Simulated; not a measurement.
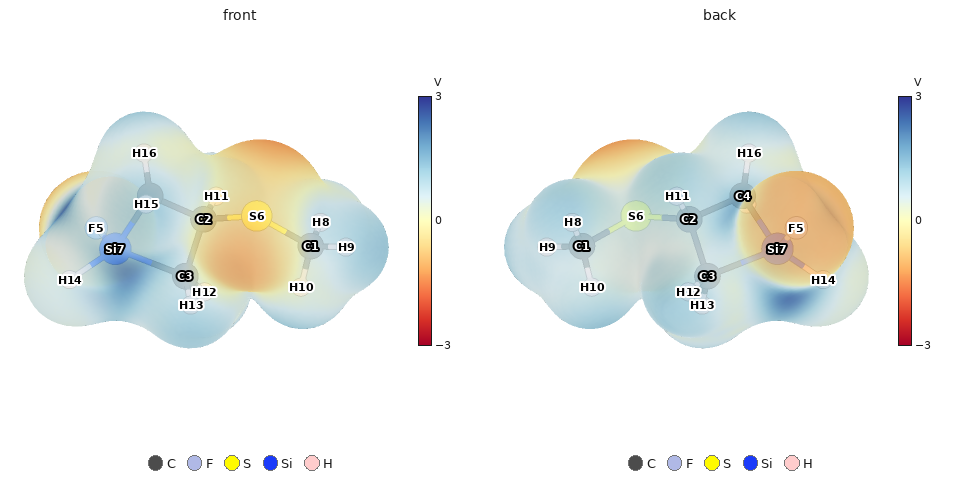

*C$_{4}$H$_{9}$FSSi. The electrostatic potential painted on the density surface at 0.004 e/bohr³, seen from the front and from behind; red is negative and blue positive.*

Geometry: B3LYP-D3(BJ)/def2-SVP.

Theory: isolated molecule in a Gaussian basis; Kohn-Sham density functional theory, functional PBE0.

```xyz
16

C    -2.9004   -2.9121   -0.3724
C    -0.5113   -1.5432    0.0681
C    -0.7466   -0.4788   -1.0536
C     0.4911   -0.7904    0.9975
F     2.1633   -0.1684   -1.3389
S    -1.9814   -2.1201    0.9835
Si    0.8614    0.3195   -0.4801
H    -2.3344   -3.7545   -0.7997
H    -3.8383   -3.2961    0.0532
H    -3.1414   -2.1898   -1.1670
H    -0.0101   -2.4228   -0.3679
H    -0.8728   -0.8714   -2.0720
H    -1.6126    0.1580   -0.8046
H     0.9947    1.7939   -0.3323
H    -0.0495   -0.2267    1.7780
H     1.2557   -1.4138    1.4802
```

Which sites attract a positive test charge, and which a negative one?

Answer. A positive charge is drawn to the negative regions and a negative charge to the positive ones. The most negative region (about −1.2 V, or −28 kcal/mol for a unit charge) lies over S6, the most positive (about +2.3 V, or +53 kcal/mol for a unit charge) over Si7.

What dipole moment does the calculation give?

Answer. Its dipole moment is 1.30 D.

Timing: the run behind this (16 atoms in its input) took 7.2 s on 4 threads of Arm Neoverse V1. The command was `dft run input.yaml --threads 4 --pin off --max-ram 7830MiB --events-out events.jsonl --progress --plain --runs-dir runs`. The host was shared with other jobs. The program was a development build.
